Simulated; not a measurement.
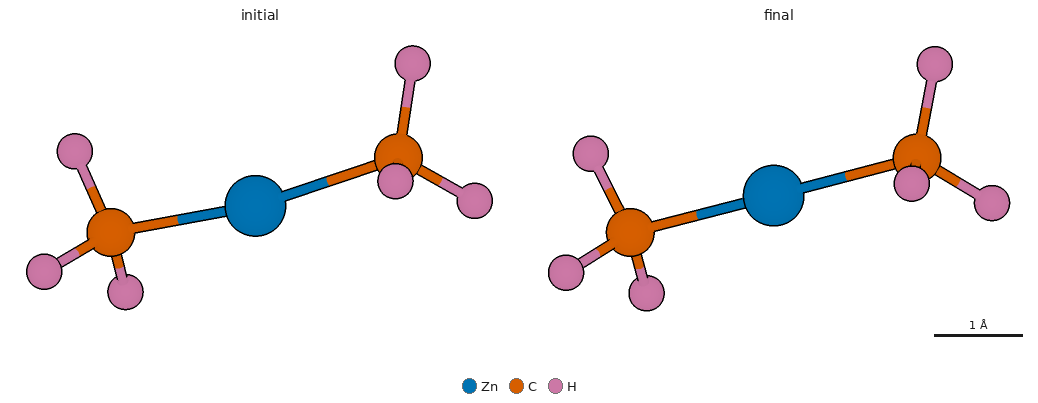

The structure of C2H6Zn before (left) and after (right) a relaxation, at one scale.

The picture is a ball-and-stick view, seen at a tilt.

These are results of an electronic-structure code, RKS PBE0-D4/def2-TZVP, not measurements. (force threshold 0.005 eV/Å; at most 200 steps)

> What changed between the two?

Over 3 geometry steps the energy falls by 2.09 kJ/mol. Largest force component: 0.42 eV/Å at the start, 0.003 eV/Å at the end. The atom that moves furthest after the best rigid fit is the Zn atom (0.12 Å). By element the largest moves are Zn 0.12 Å, H 0.05 Å, C 0.01 Å. Near-neighbour distances that change, for instance: C–Zn 1.952 → 1.943 Å. Among the angles between lasting bonds that change: C–Zn–C 172.4° → 179.7°.

Timing: the PBE0-D4/def2-TZVP relaxation behind this (9 atoms in its input) took 6.5 s (wall time) on 4 threads of AMD EPYC 7R13. The host was shared, and the program was a development build.
